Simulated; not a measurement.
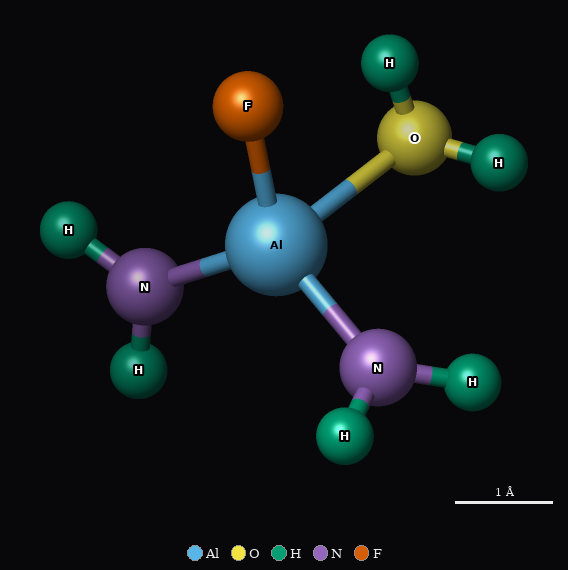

**Figure 1.** The input geometry (ball-and-stick view, seen at a tilt). Sticks mark near contacts.

Molecular dynamics of AlN$_{2}$H$_{6}$OF (part 1 of 5)

- system: AlN$_{2}$H$_{6}$OF
- method: RKS PBE0/6-31G*

It belongs to a series of runs on one base structure; here: dynamics from the highest image of the converged band.

Input file:
```yaml
crystal:
  periodic: [false, false, false]
  atoms:
    - { symbol: Al, position_ang: [0.051585, 0.605411, -0.140634] }
    - { symbol: O, position_ang: [-0.135815, -0.113713, 1.752476] }
    - { symbol: H, position_ang: [-1.0408, -0.412841, 1.923886] }
    - { symbol: "N", position_ang: [1.598514, 0.207931, -0.929509] }
    - { symbol: H, position_ang: [1.73156, -0.585281, -1.539062] }
    - { symbol: H, position_ang: [2.461397, 0.719001, -0.814435] }
    - { symbol: "N", position_ang: [-1.496596, -0.021754, -0.804071] }
    - { symbol: H, position_ang: [-2.148037, -0.660418, -0.373295] }
    - { symbol: H, position_ang: [-1.824864, 0.216358, -1.729207] }
    - { symbol: F, position_ang: [0.116517, 2.109419, 0.653245] }
    - { symbol: H, position_ang: [-0.07446, 0.794384, 2.111405] }
basis:
  gaussian: { orbitals: "6-31G*" }
hamiltonian:
  xc: pbe0
md:
  timestep: 0.5
  n_steps: 200
  ensemble: nve
  temperature: 300.0
  initial_velocities: maxwell_boltzmann
  seed: 3283
```

Machine: 2 threads of Arm Neoverse V2, 24 GiB of memory available, shared host.

Launch command:
```bash
dft run input.yaml --threads 2 --pin off --max-ram 3072MiB --backend cpu --events-out ev --progress --plain --runs-dir out
```

Log:
```
Engine: dft, aarch64-unknown-linux-gnu
Functional definition: PBE0
  parameter a = 0.25
  parameter kappa = 0.804
  parameter beta = 0.06672455060314922
  exchange = (1 - a)*pbe_x(kappa = kappa, mu = beta*pi^2/3) + a*exact_x
  correlation = pbe_c(beta = beta)
964 factors; integrals over basis functions are off by at most 3.6e-4 eV
mean field evaluation 1: about -14417.0227 eV, gradient 8.7e1 eV
mean field evaluation 2: about -14404.4006 eV, gradient 1.1e2 eV
mean field evaluation 4: about -14430.7616 eV, gradient 5.6e0 eV
mean field evaluation 8: about -14430.8308 eV, gradient 1.3e-1 eV
mean field evaluation 16: about -14430.8308 eV, gradient 1.7e-5 eV
mean field -14430.83083905 eV, -530.3232517665 hartree, gradient 1.7e-5 eV, S^2 0.000000; 0 other end points of the search recorded, 0 dependent functions left out
the calculation of the forces begins
reference -14430.83087572 eV, -530.3232531142 hartree; 25, 25 occupied and 66, 66 virtual orbitals, 964 factors
md step     0: t =     0.00 fs  T =   300.0 K  F+E_penalty+E_count = -14430.83083905 eV  E_kin = 0.349002 eV  conserved = -14430.48183705 eV  (26 SCF iters)
these checks for a lower state are left out or cut short: starts, cluster_reference, orbital_swaps, neighbouring_geometries, increment
964 factors; integrals over basis functions are off by at most 3.7e-4 eV
mean field -14430.81894883 eV, -530.3228148091 hartree, gradient 5.9e-6 eV, S^2 0.000000; 0 other end points of the search recorded, 0 dependent functions left out
the calculation of the forces begins
reference -14430.81898544 eV, -530.3228161543 hartree; 25, 25 occupied and 66, 66 virtual orbitals, 964 factors
md step     1: t =     0.50 fs  T =   290.2 K  F+E_penalty+E_count = -14430.81894883 eV  E_kin = 0.337590 eV  conserved = -14430.48135914 eV  (29 SCF iters)
[... from here on the SCF iterations and repeated set-up lines of each step are left out, up to the last step ...]
md step     2: t =     1.00 fs  T =   264.8 K  F+E_penalty+E_count = -14430.78855010 eV  E_kin = 0.308024 eV  conserved = -14430.48052654 eV  (27 SCF iters)
md step     3: t =     1.50 fs  T =   234.3 K  F+E_penalty+E_count = -14430.75221668 eV  E_kin = 0.272521 eV  conserved = -14430.47969574 eV  (28 SCF iters)
md step     4: t =     2.00 fs  T =   209.5 K  F+E_penalty+E_count = -14430.72286379 eV  E_kin = 0.243743 eV  conserved = -14430.47912053 eV  (29 SCF iters)
md step     5: t =     2.50 fs  T =   198.3 K  F+E_penalty+E_count = -14430.70957307 eV  E_kin = 0.230637 eV  conserved = -14430.47893579 eV  (23 SCF iters)
md step     6: t =     3.00 fs  T =   203.0 K  F+E_penalty+E_count = -14430.71529135 eV  E_kin = 0.236118 eV  conserved = -14430.47917304 eV  (27 SCF iters)
md step     7: t =     3.50 fs  T =   220.5 K  F+E_penalty+E_count = -14430.73626852 eV  E_kin = 0.256497 eV  conserved = -14430.47977143 eV  (27 SCF iters)
md step     8: t =     4.00 fs  T =   242.9 K  F+E_penalty+E_count = -14430.76309564 eV  E_kin = 0.282523 eV  conserved = -14430.48057303 eV  (28 SCF iters)
md step     9: t =     4.50 fs  T =   259.6 K  F+E_penalty+E_count = -14430.78336808 eV  E_kin = 0.302052 eV  conserved = -14430.48131614 eV  (27 SCF iters)
md step    10: t =     5.00 fs  T =   261.6 K  F+E_penalty+E_count = -14430.78596151 eV  E_kin = 0.304298 eV  conserved = -14430.48166338 eV  (29 SCF iters)
md step    11: t =     5.50 fs  T =   245.0 K  F+E_penalty+E_count = -14430.76629536 eV  E_kin = 0.284971 eV  conserved = -14430.48132463 eV  (29 SCF iters)
md step    12: t =     6.00 fs  T =   215.1 K  F+E_penalty+E_count = -14430.73051946 eV  E_kin = 0.250221 eV  conserved = -14430.48029828 eV  (28 SCF iters)
md step    13: t =     6.50 fs  T =   185.6 K  F+E_penalty+E_count = -14430.69501603 eV  E_kin = 0.215938 eV  conserved = -14430.47907843 eV  (29 SCF iters)
md step    14: t =     7.00 fs  T =   172.0 K  F+E_penalty+E_count = -14430.67855936 eV  E_kin = 0.200084 eV  conserved = -14430.47847532 eV  (28 SCF iters)
md step    15: t =     7.50 fs  T =   181.6 K  F+E_penalty+E_count = -14430.69025745 eV  E_kin = 0.211295 eV  conserved = -14430.47896207 eV  (23 SCF iters)
md step    16: t =     8.00 fs  T =   208.5 K  F+E_penalty+E_count = -14430.72271709 eV  E_kin = 0.242524 eV  conserved = -14430.48019359 eV  (28 SCF iters)
md step    17: t =     8.50 fs  T =   237.0 K  F+E_penalty+E_count = -14430.75706133 eV  E_kin = 0.275725 eV  conserved = -14430.48133646 eV  (29 SCF iters)
md step    18: t =     9.00 fs  T =   252.2 K  F+E_penalty+E_count = -14430.77522598 eV  E_kin = 0.293438 eV  conserved = -14430.48178808 eV  (27 SCF iters)
md step    19: t =     9.50 fs  T =   247.4 K  F+E_penalty+E_count = -14430.76931570 eV  E_kin = 0.287829 eV  conserved = -14430.48148688 eV  (29 SCF iters)
md step    20: t =    10.00 fs  T =   225.5 K  F+E_penalty+E_count = -14430.74308776 eV  E_kin = 0.262357 eV  conserved = -14430.48073062 eV  (29 SCF iters)
md step    21: t =    10.50 fs  T =   195.9 K  F+E_penalty+E_count = -14430.70774227 eV  E_kin = 0.227852 eV  conserved = -14430.47988996 eV  (29 SCF iters)
md step    22: t =    11.00 fs  T =   169.3 K  F+E_penalty+E_count = -14430.67620624 eV  E_kin = 0.196957 eV  conserved = -14430.47924925 eV  (30 SCF iters)
md step    23: t =    11.50 fs  T =   154.3 K  F+E_penalty+E_count = -14430.65852065 eV  E_kin = 0.179551 eV  conserved = -14430.47896936 eV  (22 SCF iters)
md step    24: t =    12.00 fs  T =   154.7 K  F+E_penalty+E_count = -14430.65911973 eV  E_kin = 0.180018 eV  conserved = -14430.47910133 eV  (24 SCF iters)
md step    25: t =    12.50 fs  T =   168.8 K  F+E_penalty+E_count = -14430.67592670 eV  E_kin = 0.196324 eV  conserved = -14430.47960285 eV  (30 SCF iters)
md step    26: t =    13.00 fs  T =   189.7 K  F+E_penalty+E_count = -14430.70105372 eV  E_kin = 0.220711 eV  conserved = -14430.48034265 eV  (29 SCF iters)
md step    27: t =    13.50 fs  T =   207.9 K  F+E_penalty+E_count = -14430.72301368 eV  E_kin = 0.241915 eV  conserved = -14430.48109840 eV  (28 SCF iters)
md step    28: t =    14.00 fs  T =   213.9 K  F+E_penalty+E_count = -14430.73038794 eV  E_kin = 0.248816 eV  conserved = -14430.48157228 eV  (29 SCF iters)
md step    29: t =    14.50 fs  T =   202.1 K  F+E_penalty+E_count = -14430.71655804 eV  E_kin = 0.235091 eV  conserved = -14430.48146724 eV  (29 SCF iters)
md step    30: t =    15.00 fs  T =   174.9 K  F+E_penalty+E_count = -14430.68414238 eV  E_kin = 0.203475 eV  conserved = -14430.48066717 eV  (29 SCF iters)
md step    31: t =    15.50 fs  T =   143.4 K  F+E_penalty+E_count = -14430.64632304 eV  E_kin = 0.166856 eV  conserved = -14430.47946700 eV  (29 SCF iters)
md step    32: t =    16.00 fs  T =   123.2 K  F+E_penalty+E_count = -14430.62186550 eV  E_kin = 0.143279 eV  conserved = -14430.47858604 eV  (30 SCF iters)
md step    33: t =    16.50 fs  T =   125.1 K  F+E_penalty+E_count = -14430.62418366 eV  E_kin = 0.145496 eV  conserved = -14430.47868728 eV  (22 SCF iters)
md step    34: t =    17.00 fs  T =   147.8 K  F+E_penalty+E_count = -14430.65168969 eV  E_kin = 0.171957 eV  conserved = -14430.47973252 eV  (30 SCF iters)
md step    35: t =    17.50 fs  T =   178.3 K  F+E_penalty+E_count = -14430.68841631 eV  E_kin = 0.207434 eV  conserved = -14430.48098216 eV  (29 SCF iters)
md step    36: t =    18.00 fs  T =   200.4 K  F+E_penalty+E_count = -14430.71483557 eV  E_kin = 0.233153 eV  conserved = -14430.48168223 eV  (29 SCF iters)
md step    37: t =    18.50 fs  T =   204.3 K  F+E_penalty+E_count = -14430.71927130 eV  E_kin = 0.237678 eV  conserved = -14430.48159377 eV  (29 SCF iters)
md step    38: t =    19.00 fs  T =   190.0 K  F+E_penalty+E_count = -14430.70203585 eV  E_kin = 0.221091 eV  conserved = -14430.48094461 eV  (27 SCF iters)
md step    39: t =    19.50 fs  T =   165.3 K  F+E_penalty+E_count = -14430.67243396 eV  E_kin = 0.192315 eV  conserved = -14430.48011896 eV  (29 SCF iters)
md step    40: t =    20.00 fs  T =   140.6 K  F+E_penalty+E_count = -14430.64298073 eV  E_kin = 0.163545 eV  conserved = -14430.47943552 eV  (30 SCF iters)
md step    41: t =    20.50 fs  T =   124.8 K  F+E_penalty+E_count = -14430.62431017 eV  E_kin = 0.145231 eV  conserved = -14430.47907957 eV  (23 SCF iters)
md step    42: t =    21.00 fs  T =   122.9 K  F+E_penalty+E_count = -14430.62206047 eV  E_kin = 0.142945 eV  conserved = -14430.47911539 eV  (23 SCF iters)
md step    43: t =    21.50 fs  T =   134.3 K  F+E_penalty+E_count = -14430.63571534 eV  E_kin = 0.156201 eV  conserved = -14430.47951405 eV  (30 SCF iters)
md step    44: t =    22.00 fs  T =   153.8 K  F+E_penalty+E_count = -14430.65903886 eV  E_kin = 0.178869 eV  conserved = -14430.48016981 eV  (30 SCF iters)
md step    45: t =    22.50 fs  T =   172.7 K  F+E_penalty+E_count = -14430.68184468 eV  E_kin = 0.200942 eV  conserved = -14430.48090281 eV  (28 SCF iters)
md step    46: t =    23.00 fs  T =   181.8 K  F+E_penalty+E_count = -14430.69299524 eV  E_kin = 0.211533 eV  conserved = -14430.48146216 eV  (29 SCF iters)
md step    47: t =    23.50 fs  T =   174.4 K  F+E_penalty+E_count = -14430.68446983 eV  E_kin = 0.202910 eV  conserved = -14430.48155950 eV  (28 SCF iters)
md step    48: t =    24.00 fs  T =   150.3 K  F+E_penalty+E_count = -14430.65579112 eV  E_kin = 0.174799 eV  conserved = -14430.48099171 eV  (28 SCF iters)
md step    49: t =    24.50 fs  T =   117.7 K  F+E_penalty+E_count = -14430.61677153 eV  E_kin = 0.136897 eV  conserved = -14430.47987440 eV  (28 SCF iters)
md step    50: t =    25.00 fs  T =    91.4 K  F+E_penalty+E_count = -14430.58516017 eV  E_kin = 0.106354 eV  conserved = -14430.47880585 eV  (30 SCF iters)
md step    51: t =    25.50 fs  T =    84.9 K  F+E_penalty+E_count = -14430.57731761 eV  E_kin = 0.098750 eV  conserved = -14430.47856743 eV  (22 SCF iters)
md step    52: t =    26.00 fs  T =   100.9 K  F+E_penalty+E_count = -14430.59676456 eV  E_kin = 0.117367 eV  conserved = -14430.47939725 eV  (22 SCF iters)
md step    53: t =    26.50 fs  T =   129.1 K  F+E_penalty+E_count = -14430.63085706 eV  E_kin = 0.150169 eV  conserved = -14430.48068827 eV  (29 SCF iters)
md step    54: t =    27.00 fs  T =   153.0 K  F+E_penalty+E_count = -14430.65962156 eV  E_kin = 0.178041 eV  conserved = -14430.48158027 eV  (28 SCF iters)
md step    55: t =    27.50 fs  T =   160.6 K  F+E_penalty+E_count = -14430.66855915 eV  E_kin = 0.186890 eV  conserved = -14430.48166939 eV  (29 SCF iters)
md step    56: t =    28.00 fs  T =   149.7 K  F+E_penalty+E_count = -14430.65520060 eV  E_kin = 0.174095 eV  conserved = -14430.48110556 eV  (28 SCF iters)
md step    57: t =    28.50 fs  T =   126.5 K  F+E_penalty+E_count = -14430.62740446 eV  E_kin = 0.147128 eV  conserved = -14430.48027682 eV  (29 SCF iters)
md step    58: t =    29.00 fs  T =   101.5 K  F+E_penalty+E_count = -14430.59762713 eV  E_kin = 0.118092 eV  conserved = -14430.47953482 eV  (27 SCF iters)
md step    59: t =    29.50 fs  T =    84.5 K  F+E_penalty+E_count = -14430.57736714 eV  E_kin = 0.098272 eV  conserved = -14430.47909550 eV  (23 SCF iters)
md step    60: t =    30.00 fs  T =    81.2 K  F+E_penalty+E_count = -14430.57356082 eV  E_kin = 0.094514 eV  conserved = -14430.47904634 eV  (23 SCF iters)
md step    61: t =    30.50 fs  T =    92.5 K  F+E_penalty+E_count = -14430.58702427 eV  E_kin = 0.107645 eV  conserved = -14430.47937933 eV  (24 SCF iters)
md step    62: t =    31.00 fs  T =   113.9 K  F+E_penalty+E_count = -14430.61252720 eV  E_kin = 0.132516 eV  conserved = -14430.48001152 eV  (29 SCF iters)
md step    63: t =    31.50 fs  T =   137.0 K  F+E_penalty+E_count = -14430.64018984 eV  E_kin = 0.159404 eV  conserved = -14430.48078547 eV  (29 SCF iters)
md step    64: t =    32.00 fs  T =   151.9 K  F+E_penalty+E_count = -14430.65815418 eV  E_kin = 0.176698 eV  conserved = -14430.48145653 eV  (29 SCF iters)
md step    65: t =    32.50 fs  T =   150.3 K  F+E_penalty+E_count = -14430.65660451 eV  E_kin = 0.174900 eV  conserved = -14430.48170431 eV  (28 SCF iters)
md step    66: t =    33.00 fs  T =   130.2 K  F+E_penalty+E_count = -14430.63275708 eV  E_kin = 0.151513 eV  conserved = -14430.48124454 eV  (29 SCF iters)
md step    67: t =    33.50 fs  T =    98.6 K  F+E_penalty+E_count = -14430.59485780 eV  E_kin = 0.114752 eV  conserved = -14430.48010614 eV  (29 SCF iters)
md step    68: t =    34.00 fs  T =    70.6 K  F+E_penalty+E_count = -14430.56106222 eV  E_kin = 0.082175 eV  conserved = -14430.47888700 eV  (29 SCF iters)
md step    69: t =    34.50 fs  T =    61.5 K  F+E_penalty+E_count = -14430.55003212 eV  E_kin = 0.071546 eV  conserved = -14430.47848591 eV  (24 SCF iters)
md step    70: t =    35.00 fs  T =    76.1 K  F+E_penalty+E_count = -14430.56776465 eV  E_kin = 0.088507 eV  conserved = -14430.47925763 eV  (23 SCF iters)
md step    71: t =    35.50 fs  T =   104.9 K  F+E_penalty+E_count = -14430.60257353 eV  E_kin = 0.121983 eV  conserved = -14430.48059012 eV  (29 SCF iters)
md step    72: t =    36.00 fs  T =   131.0 K  F+E_penalty+E_count = -14430.63391828 eV  E_kin = 0.152376 eV  conserved = -14430.48154246 eV  (28 SCF iters)
md step    73: t =    36.50 fs  T =   141.6 K  F+E_penalty+E_count = -14430.64633864 eV  E_kin = 0.164677 eV  conserved = -14430.48166137 eV  (29 SCF iters)
md step    74: t =    37.00 fs  T =   133.8 K  F+E_penalty+E_count = -14430.63679992 eV  E_kin = 0.155702 eV  conserved = -14430.48109817 eV  (29 SCF iters)
md step    75: t =    37.50 fs  T =   114.1 K  F+E_penalty+E_count = -14430.61304790 eV  E_kin = 0.132789 eV  conserved = -14430.48025858 eV  (28 SCF iters)
md step    76: t =    38.00 fs  T =    93.0 K  F+E_penalty+E_count = -14430.58764831 eV  E_kin = 0.108144 eV  conserved = -14430.47950428 eV  (28 SCF iters)
md step    77: t =    38.50 fs  T =    80.1 K  F+E_penalty+E_count = -14430.57227256 eV  E_kin = 0.093220 eV  conserved = -14430.47905276 eV  (29 SCF iters)
md step    78: t =    39.00 fs  T =    81.7 K  F+E_penalty+E_count = -14430.57404760 eV  E_kin = 0.095055 eV  conserved = -14430.47899247 eV  (27 SCF iters)
md step    79: t =    39.50 fs  T =    98.6 K  F+E_penalty+E_count = -14430.59396800 eV  E_kin = 0.114647 eV  conserved = -14430.47932071 eV  (23 SCF iters)
md step    80: t =    40.00 fs  T =   126.3 K  F+E_penalty+E_count = -14430.62687553 eV  E_kin = 0.146911 eV  conserved = -14430.47996468 eV  (28 SCF iters)
md step    81: t =    40.50 fs  T =   156.4 K  F+E_penalty+E_count = -14430.66269569 eV  E_kin = 0.181920 eV  conserved = -14430.48077566 eV  (29 SCF iters)
md step    82: t =    41.00 fs  T =   178.4 K  F+E_penalty+E_count = -14430.68899797 eV  E_kin = 0.207497 eV  conserved = -14430.48150105 eV  (28 SCF iters)
md step    83: t =    41.50 fs  T =   183.4 K  F+E_penalty+E_count = -14430.69516656 eV  E_kin = 0.213380 eV  conserved = -14430.48178653 eV  (29 SCF iters)
md step    84: t =    42.00 fs  T =   169.0 K  F+E_penalty+E_count = -14430.67789831 eV  E_kin = 0.196589 eV  conserved = -14430.48130919 eV  (29 SCF iters)
md step    85: t =    42.50 fs  T =   142.4 K  F+E_penalty+E_count = -14430.64571809 eV  E_kin = 0.165608 eV  conserved = -14430.48010989 eV  (29 SCF iters)
md step    86: t =    43.00 fs  T =   119.3 K  F+E_penalty+E_count = -14430.61762663 eV  E_kin = 0.138761 eV  conserved = -14430.47886599 eV  (29 SCF iters)
md step    87: t =    43.50 fs  T =   115.2 K  F+E_penalty+E_count = -14430.61256802 eV  E_kin = 0.134039 eV  conserved = -14430.47852950 eV  (23 SCF iters)
md step    88: t =    44.00 fs  T =   134.2 K  F+E_penalty+E_count = -14430.63556210 eV  E_kin = 0.156174 eV  conserved = -14430.47938837 eV  (29 SCF iters)
md step    89: t =    44.50 fs  T =   165.8 K  F+E_penalty+E_count = -14430.67361594 eV  E_kin = 0.192886 eV  conserved = -14430.48073029 eV  (29 SCF iters)
md step    90: t =    45.00 fs  T =   192.8 K  F+E_penalty+E_count = -14430.70595441 eV  E_kin = 0.224341 eV  conserved = -14430.48161389 eV  (29 SCF iters)
md step    91: t =    45.50 fs  T =   203.2 K  F+E_penalty+E_count = -14430.71803633 eV  E_kin = 0.236378 eV  conserved = -14430.48165806 eV  (29 SCF iters)
md step    92: t =    46.00 fs  T =   195.0 K  F+E_penalty+E_count = -14430.70792180 eV  E_kin = 0.226861 eV  conserved = -14430.48106105 eV  (29 SCF iters)
md step    93: t =    46.50 fs  T =   175.1 K  F+E_penalty+E_count = -14430.68391487 eV  E_kin = 0.203692 eV  conserved = -14430.48022334 eV  (28 SCF iters)
md step    94: t =    47.00 fs  T =   154.0 K  F+E_penalty+E_count = -14430.65861998 eV  E_kin = 0.179140 eV  conserved = -14430.47948026 eV  (28 SCF iters)
md step    95: t =    47.50 fs  T =   141.5 K  F+E_penalty+E_count = -14430.64358743 eV  E_kin = 0.164556 eV  conserved = -14430.47903124 eV  (28 SCF iters)
md step    96: t =    48.00 fs  T =   143.5 K  F+E_penalty+E_count = -14430.64593281 eV  E_kin = 0.166970 eV  conserved = -14430.47896280 eV  (23 SCF iters)
md step    97: t =    48.50 fs  T =   161.2 K  F+E_penalty+E_count = -14430.66677976 eV  E_kin = 0.187497 eV  conserved = -14430.47928260 eV  (27 SCF iters)
md step    98: t =    49.00 fs  T =   190.1 K  F+E_penalty+E_count = -14430.70108756 eV  E_kin = 0.221156 eV  conserved = -14430.47993148 eV  (27 SCF iters)
md step    99: t =    49.50 fs  T =   221.7 K  F+E_penalty+E_count = -14430.73869588 eV  E_kin = 0.257931 eV  conserved = -14430.48076527 eV  (28 SCF iters)
md step   100: t =    50.00 fs  T =   245.2 K  F+E_penalty+E_count = -14430.76682368 eV  E_kin = 0.285304 eV  conserved = -14430.48152016 eV  (29 SCF iters)
md step   101: t =    50.50 fs  T =   251.5 K  F+E_penalty+E_count = -14430.77441387 eV  E_kin = 0.292596 eV  conserved = -14430.48181820 eV  (28 SCF iters)
md step   102: t =    51.00 fs  T =   237.8 K  F+E_penalty+E_count = -14430.75796423 eV  E_kin = 0.276639 eV  conserved = -14430.48132523 eV  (29 SCF iters)
md step   103: t =    51.50 fs  T =   211.5 K  F+E_penalty+E_count = -14430.72618071 eV  E_kin = 0.246073 eV  conserved = -14430.48010747 eV  (27 SCF iters)
md step   104: t =    52.00 fs  T =   188.6 K  F+E_penalty+E_count = -14430.69825805 eV  E_kin = 0.219376 eV  conserved = -14430.47888190 eV  (28 SCF iters)
md step   105: t =    52.50 fs  T =   184.2 K  F+E_penalty+E_count = -14430.69283726 eV  E_kin = 0.214249 eV  conserved = -14430.47858820 eV  (28 SCF iters)
md step   106: t =    53.00 fs  T =   201.9 K  F+E_penalty+E_count = -14430.71434669 eV  E_kin = 0.234893 eV  conserved = -14430.47945329 eV  (27 SCF iters)
md step   107: t =    53.50 fs  T =   231.2 K  F+E_penalty+E_count = -14430.74974353 eV  E_kin = 0.268997 eV  conserved = -14430.48074655 eV  (28 SCF iters)
md step   108: t =    54.00 fs  T =   255.7 K  F+E_penalty+E_count = -14430.77898909 eV  E_kin = 0.297413 eV  conserved = -14430.48157644 eV  (27 SCF iters)
md step   109: t =    54.50 fs  T =   263.7 K  F+E_penalty+E_count = -14430.78837363 eV  E_kin = 0.306766 eV  conserved = -14430.48160771 eV  (28 SCF iters)
md step   110: t =    55.00 fs  T =   253.7 K  F+E_penalty+E_count = -14430.77620767 eV  E_kin = 0.295172 eV  conserved = -14430.48103597 eV  (27 SCF iters)
```

The PBE0/6-31G* dynamics run behind this (11 atoms in its input) needed 6.2 min on 2 threads of Arm Neoverse V2. The machine was shared, so the time is rough. The program was a development build.
